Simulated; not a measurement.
# Simulated scanning tunnelling microscopy of Rh(531)

Constant-current images of Rh(531), simulated with PBE, 14 × 14 k-points in the plane, at a sample bias of −1.2 V and +1.2 V. Heights count from the topmost atom.

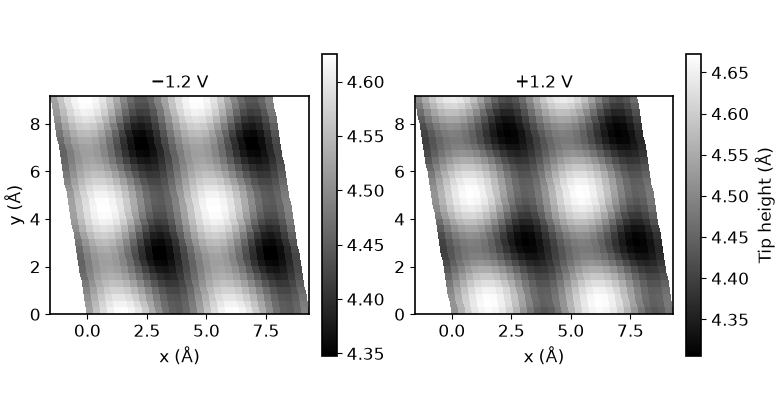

At −1.2 V, where electrons tunnel out of filled states of the sample, the tip stands highest 0.6 Å beside a Rh atom of the outermost layer, and its height varies by 0.28 Å. At +1.2 V, where electrons tunnel into empty states of the sample, the tip stands highest over a Rh atom of the outermost layer, and its height varies by 0.37 Å. The images rest on the density of states at the tip's centre (Tersoff–Hamann), without a real tip's shape or forces.

Run time: 5.6 min on 4 threads of Arm Neoverse V1, shared host (SCF and DOS, PBE, Rh, 11 atoms, k-mesh 14×14×1, cutoff 420 eV).
